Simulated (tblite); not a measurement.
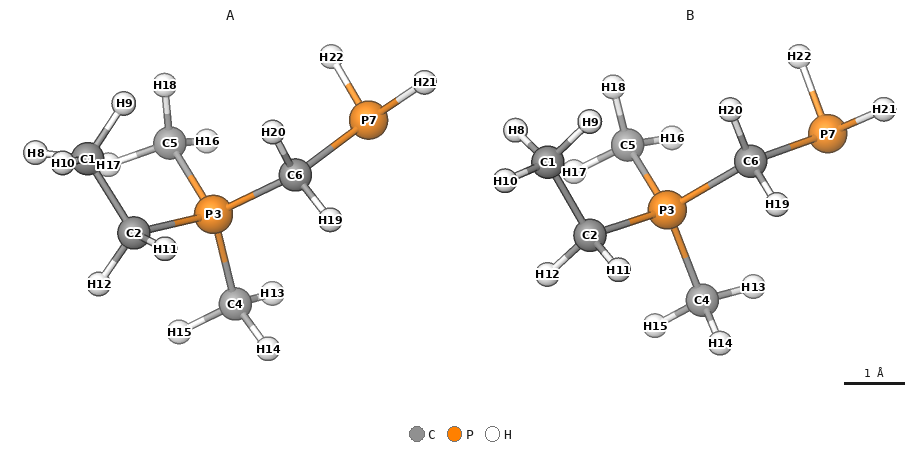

Two geometries of C5H15P2 (charge +1), drawn at one scale. One is the start of a relaxation, the other its converged end. A ball-and-stick model, seen at a tilt.

All numbers below come from GFN2-xTB geometry optimisation, gas phase in tblite. 

> Which geometry has the lower energy?

Structure B is the relaxed one. Over 105 geometry steps the energy falls by 101.7 kJ/mol. The atom that moves furthest after the best rigid fit is H9 (0.86 Å). By element the largest moves are H 0.86 Å, P 0.43 Å, C 0.31 Å. Some distances before and after: P7–H21 1.465 → 1.390 Å, P7–H22 1.436 → 1.394 Å, C1–C2 1.488 → 1.526 Å, C6–P7 1.863 → 1.900 Å. Among the angles between lasting bonds that change: C6–P7–H22 111.6° → 94.8°, H21–P7–H22 106.3° → 92.8°, C6–P7–H21 106.0° → 93.8°. Groups turn about C1–C2 by about 20°, C2–P3 by about 20°.

Run time: the GFN2-xTB geometry optimisation behind this (22 atoms in its input) took 0.92 s of wall time on one thread of Arm Neoverse V1, with a peak memory of 0.18 GiB. The host was shared with other jobs, which can slow a run.
